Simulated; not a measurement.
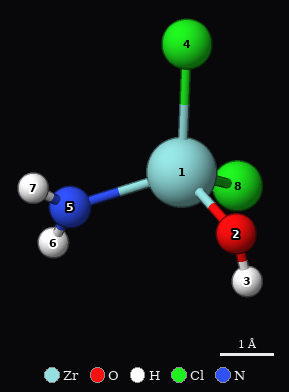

This is the input geometry for a relaxation of ZrNH3OCl2. The picture is a ball-and-stick view, seen face on.

The run prepares the start of a later molecular dynamics calculation, from a guessed geometry.

These are results of RKS PBE0-D4/def2-SVP, not measurements.

Input file:
```yaml
crystal:
  periodic: [false, false, false]
  atoms:
    - { symbol: Zr, position_ang: [0.0, 0.0, 0.0] }
    - { symbol: O, position_ang: [0.0, 0.0, 2.07] }
    - { symbol: H, position_ang: [-0.9095, -0.2814, 2.4071] }
    - { symbol: Cl, position_ang: [2.3764, 0.0, -0.8392] }
    - { symbol: "N", position_ang: [-1.0409, 1.8034, -0.7359] }
    - { symbol: H, position_ang: [-2.061, 1.7482, -1.0186] }
    - { symbol: H, position_ang: [-0.5204, 2.7241, -0.8065] }
    - { symbol: Cl, position_ang: [-1.1869, -2.0563, -0.8392] }
basis:
  gaussian: { orbitals: def2-SVP }
hamiltonian:
  xc: pbe0
  dispersion: d4
relax:
  f_tol: 0.02
  max_steps: 40
output:
  orbitals: {}
```

Launched with:
```bash
dft run input.yaml --threads 4 --pin off --max-ram 5120MiB --backend cpu --events-out ev --progress --plain --runs-dir out
```

Question: What does the optimiser find from here?

Answer: After 24 accepted moves (26 points after the start) the energy has fallen by 142.5 kJ/mol. The largest force component goes from 2.4 to 0.018 eV/Å. The line search rejected the trial steps at points 13, 16 of the run, counted from 0. The atom that moves furthest after the best rigid fit is H6 (1.21 Å). By element the largest moves are H 1.21 Å, O 0.37 Å, Cl 0.29 Å, N 0.16 Å, Zr 0.15 Å. Among the contacts that change: Zr1–N5 2.208 → 2.002 Å, Zr1–O2 2.070 → 1.894 Å, Zr1–Cl4 2.520 → 2.370 Å, O2–H3 1.010 → 0.958 Å. Bond angles that change, for instance: Zr1–O2–H3 109.5° → 168.2°, H6–N5–H7 120.0° → 108.7°, Zr1–N5–H7 120.0° → 126.9°. Among other motions, groups turn about Zr1–N5 by about 85°. Cost: 75 s on 4 threads of Arm Neoverse V1, with other jobs on the host, peak memory 0.27 GiB.

Step by step:

```json
{"step": "0", "E − E(0), kJ/mol": "0.00", "largest force component, eV/Å": "2.3696", "note": ""}
{"step": "1", "E − E(0), kJ/mol": "-109.48", "largest force component, eV/Å": "1.5864", "note": ""}
{"step": "2", "E − E(0), kJ/mol": "-117.47", "largest force component, eV/Å": "1.7718", "note": ""}
{"step": "3", "E − E(0), kJ/mol": "-119.32", "largest force component, eV/Å": "1.9659", "note": ""}
{"step": "4", "E − E(0), kJ/mol": "-130.52", "largest force component, eV/Å": "0.4715", "note": ""}
{"step": "5", "E − E(0), kJ/mol": "-131.53", "largest force component, eV/Å": "0.6490", "note": ""}
{"step": "6", "E − E(0), kJ/mol": "-132.60", "largest force component, eV/Å": "0.8164", "note": ""}
{"step": "7", "E − E(0), kJ/mol": "-133.65", "largest force component, eV/Å": "0.0649", "note": ""}
{"step": "8", "E − E(0), kJ/mol": "-133.76", "largest force component, eV/Å": "0.0959", "note": ""}
{"step": "9", "E − E(0), kJ/mol": "-133.79", "largest force component, eV/Å": "0.0209", "note": ""}
{"step": "10", "E − E(0), kJ/mol": "-133.80", "largest force component, eV/Å": "0.0217", "note": ""}
{"step": "11", "E − E(0), kJ/mol": "-133.82", "largest force component, eV/Å": "0.1160", "note": ""}
{"step": "12", "E − E(0), kJ/mol": "-133.87", "largest force component, eV/Å": "0.1451", "note": ""}
{"step": "13", "E − E(0), kJ/mol": "-133.85", "largest force component, eV/Å": "0.3445", "note": "rejected"}
{"step": "14", "E − E(0), kJ/mol": "-134.02", "largest force component, eV/Å": "0.0988", "note": ""}
{"step": "15", "E − E(0), kJ/mol": "-134.21", "largest force component, eV/Å": "0.2258", "note": ""}
{"step": "16", "E − E(0), kJ/mol": "-133.94", "largest force component, eV/Å": "0.5924", "note": "rejected"}
{"step": "17", "E − E(0), kJ/mol": "-134.69", "largest force component, eV/Å": "0.1263", "note": ""}
{"step": "18", "E − E(0), kJ/mol": "-135.20", "largest force component, eV/Å": "0.1310", "note": ""}
{"step": "19", "E − E(0), kJ/mol": "-135.93", "largest force component, eV/Å": "0.2970", "note": ""}
{"step": "20", "E − E(0), kJ/mol": "-136.23", "largest force component, eV/Å": "0.6886", "note": ""}
{"step": "21", "E − E(0), kJ/mol": "-139.45", "largest force component, eV/Å": "0.3105", "note": ""}
{"step": "22", "E − E(0), kJ/mol": "-141.19", "largest force component, eV/Å": "0.4288", "note": ""}
{"step": "23", "E − E(0), kJ/mol": "-141.44", "largest force component, eV/Å": "0.3494", "note": ""}
{"step": "24", "E − E(0), kJ/mol": "-141.83", "largest force component, eV/Å": "0.5450", "note": ""}
{"step": "25", "E − E(0), kJ/mol": "-142.44", "largest force component, eV/Å": "0.0453", "note": ""}
{"step": "26", "E − E(0), kJ/mol": "-142.46", "largest force component, eV/Å": "0.0178", "note": ""}
```

Final geometry:

```xyz
8

Zr   -0.1419   -0.0270   -0.0473
O    -0.2806    0.0535    1.8403
H    -0.2520   -0.0757    2.7891
Cl    2.1092   -0.0848   -0.7865
N    -0.9946    1.6545   -0.7209
H    -1.0780    1.9030   -1.7059
H    -1.4109    2.3951   -0.1607
Cl   -1.2934   -1.8807   -0.9704
```

After the run, drawn alike:

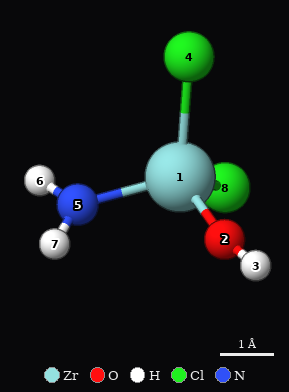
